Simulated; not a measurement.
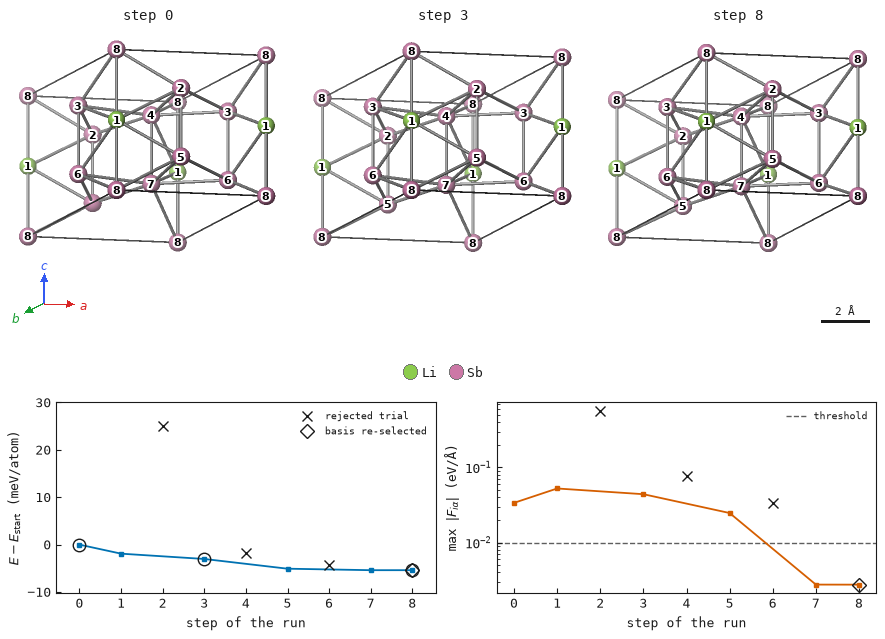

Frames of a relaxation of a crystal of LiSb7 (a generated structure, set up in P-62m), marked on the history of the run. A ball-and-stick model of the cell of the calculation, seen from a free direction.

The calculation used DFT PBE, scalar-relativistic, plane waves, PAW.

The input:
```yaml
crystal:
  lattice:
    - [6.3357065071, 0.0, 0.0]
    - [-3.1678532535, 5.4868827861, 0.0]
    - [0.0, 0.0, 6.4009385597]
  atoms:
    - { symbol: Li, position: [0.0, 0.0, 0.5] }
    - { symbol: Sb, position: [0.4319427135, 0.0, 0.7438679441] }
    - { symbol: Sb, position: [0.0, 0.4319427135, 0.7438679441] }
    - { symbol: Sb, position: [0.5680572865, 0.5680572865, 0.7438679441] }
    - { symbol: Sb, position: [0.4319427135, 0.0, 0.2561320559] }
    - { symbol: Sb, position: [0.0, 0.4319427135, 0.2561320559] }
    - { symbol: Sb, position: [0.5680572865, 0.5680572865, 0.2561320559] }
    - { symbol: Sb, position: [0.0, 0.0, 0.0] }
basis:
  ecutwfc: 420
kpoints:
  mp_grid: { grid: [9, 9, 6] }
hamiltonian:
  xc: pbe
scf:
  occupations: { method: gaussian, width: 0.1 }
output:
  forces: true
  stress: true
  eigenvalues: true
relax:
  adjacent_minimum: "off"
  f_tol: 0.01
  max_steps: 80
  cell: { stress_tol: 0.05 }
```

Launched with:
```bash
dft run input.yaml --threads 1 --pin off --max-ram 2560MiB --backend cpu --events-out ev --progress --plain --runs-dir out
```

Describe the path.

The energy falls by 5.4 meV per atom in 4 accepted moves (8 points after the start). The largest force component goes from 0.034 to 0.0028 eV/Å. The pressure goes from −0.13 to 0.00 GPa. The line search rejected the trial steps at points 2, 4, 6 of the run, counted from 0. The SCF was repeated once at an unchanged geometry on a basis and grid sized afresh for the cell, which shifted the energy by less than 0.05 meV per atom at most. The largest moves relative to the cell, 0.072 Å, are those of Sb2, Sb3, Sb4, Sb5, Sb6 and Sb7. Sb5 goes along [1 0 −2]. Li stays in place. The volume changes by −0.1 %, with a = b 6.336 → 6.413 Å (+1.2 %), c 6.401 → 6.245 Å (−2.4 %). Some distances before and after: Sb2–Sb5 3.279 → 3.067 Å, Li1–Sb8 3.200 → 3.122 Å, Li1–Sb2 3.151 → 3.218 Å, Sb2–Sb5 (another image) 3.122 → 3.177 Å. The space group stays P-62m (No. 189). Energy changes below include the shifts from bases selected anew. From step 0 to 3: Sb atoms move most (0.03 Å), energy −3.0 meV per atom. From step 3 to 8: Sb atoms move most (0.04 Å), volume −0.2 %, energy −2.4 meV per atom.

| step | E − E(0), meV/atom | largest force component, eV/Å | pressure, GPa | volume, Å³/atom | note |
| --- | --- | --- | --- | --- | --- |
| 0 | 0.00 | 0.0338 | -0.13 | 27.815 |  |
| 1 | -1.90 | 0.0525 | 0.06 | 27.680 |  |
| 2 | 25.13 | 0.5623 | 1.03 | 27.800 | rejected |
| 3 | -3.02 | 0.0441 | -0.23 | 27.841 |  |
| 4 | -1.67 | 0.0771 | -0.16 | 27.962 | rejected |
| 5 | -5.08 | 0.0247 | 0.39 | 27.633 |  |
| 6 | -4.36 | 0.0339 | -0.56 | 28.083 | rejected |
| 7 | -5.39 | 0.0028 | 0.00 | 27.799 |  |
| 8 | -5.39 | 0.0028 | 0.00 | 27.799 | same geometry, new basis |

Cost: the PBE cell relaxation behind this (8 atoms in its input) took 7.7 min on one thread of Intel Xeon Platinum 8488C (Sapphire Rapids), with a peak memory of 0.8 GiB. The host was shared, and the program was a development build.
